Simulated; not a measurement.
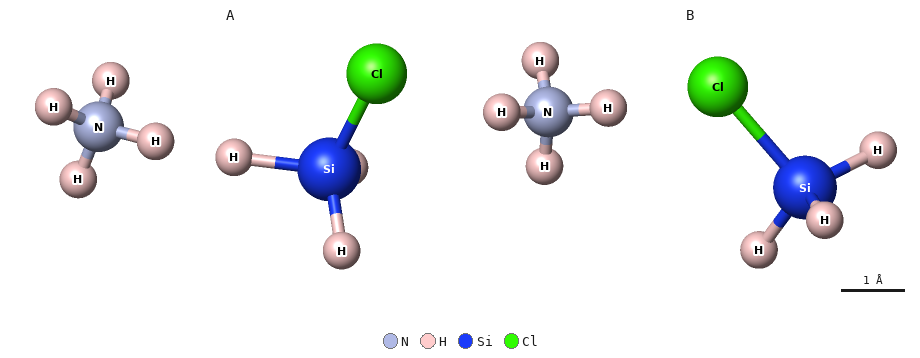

Two geometries of SiNH7Cl (charge +1) (coarse preliminary run), drawn at one scale. One is the start of a relaxation, the other its converged end. The picture is a ball-and-stick view, seen at a tilt.

All numbers below come from an electronic-structure code, RKS PBE-D4/def2-SVP. (force threshold 0.03 eV/Å; at most 250 steps)

Q: Which of the two is the end point?

A: Structure B is the relaxed one. The largest move after the best rigid fit is that of the Cl atom, 2.06 Å. By element the largest moves are Cl 2.06 Å, H 2.00 Å, Si 0.39 Å, N 0.29 Å. Some distances before and after: Cl–H 5.446 → 2.049 Å, Cl–Si 1.980 → 2.149 Å, H–N 1.025 → 1.074 Å, H–N 1.082 → 1.035 Å. Among the angles between lasting bonds that change: H–Si–H 101.4° → 112.5°, Cl–Si–H 115.2° → 105.8°, H–Si–H 104.9° → 112.6°. Over 32 accepted moves (33 points after the start) the energy falls by 0.496 eV. The largest force component goes from 1.2 to 0.03 eV/Å. The line search rejected the trial step at point 18 of the run, counted from 0. The forces were under the threshold at step 19 (counted from 0), but the run went on from there. Cost: 25 s on 4 threads of Arm Neoverse V1, with other jobs on the host.
